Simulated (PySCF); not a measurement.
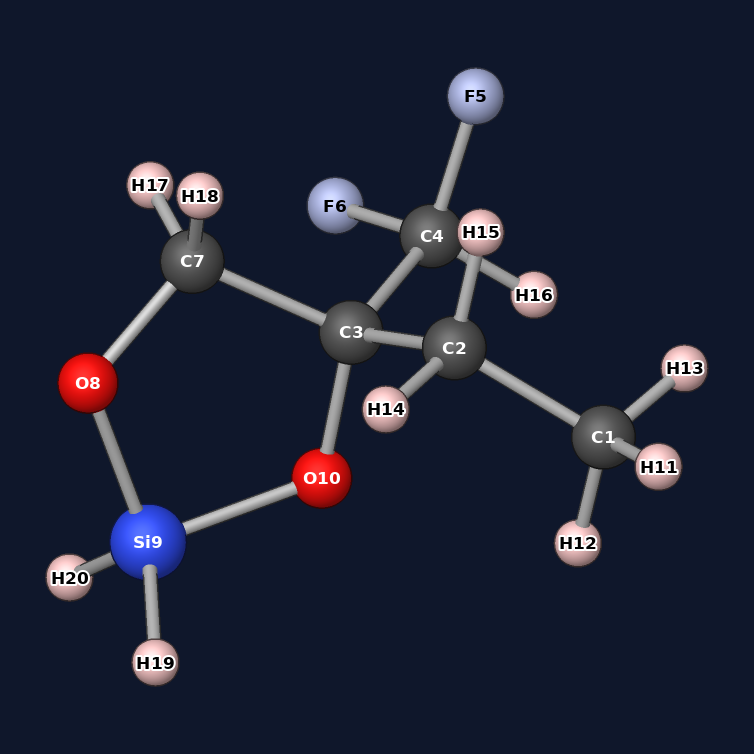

The questions are on isotropic NMR shieldings of the O atoms. The geometry was computed by an optimisation with GFN2-xTB. No frequency run is at hand to confirm it as a minimum. Level of theory: GIAO PBE0/pcSseg-1 NMR shielding, non-relativistic, gas phase (PySCF 2.14.0).

List the isotropic NMR shieldings of the O atoms.

```json
{"atom": "O8", "σ (ppm)": "311.4"}
{"atom": "O10", "σ (ppm)": "277.4"}
```

The geometry is semi-empirical. Around Si such bond lengths and angles can be off by a tenth of an ångström or more and by several degrees, and values that hang on the shape move with them.

Time and hardware: the PBE0/pcSseg-1 NMR shielding run behind this took 2.2 min of wall time on one thread of Intel Xeon at 2.5 GHz. Shared host.
